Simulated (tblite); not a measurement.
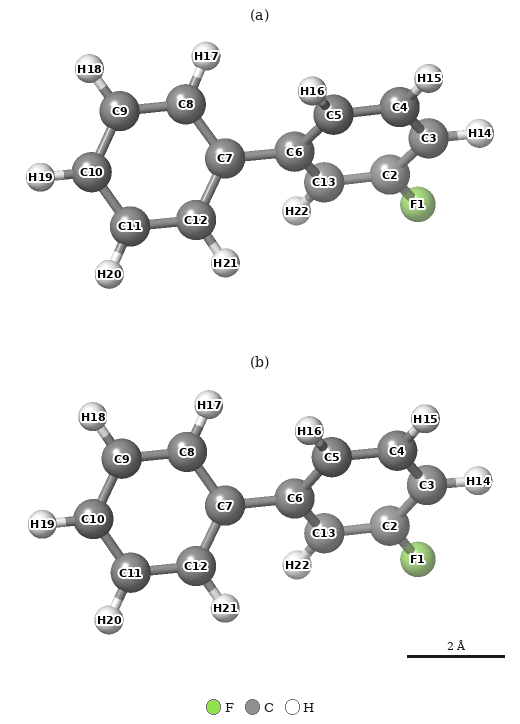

The structure of C₁₂H₉F before (top) and after (bottom) a relaxation, at one scale.

A ball-and-stick model, seen at a tilt.

Theory: GFN2-xTB geometry optimisation, gas phase (tblite). 

### Summarise the run.

After 48 geometry steps the energy has fallen by 9.87 kJ/mol. The largest moves after the best rigid fit, 0.22 Å, are those of F1, H16 and H18. By element the largest moves are F 0.22 Å, H 0.22 Å, C 0.13 Å. Among the contacts that change: C5–C6 1.411 → 1.394 Å, C11–C12 1.397 → 1.382 Å, C6–C13 1.399 → 1.392 Å, C10–C11 1.390 → 1.385 Å. The run took 0.4 s on 2 threads of Intel(R) Xeon(R) Platinum 8488C (shared host).
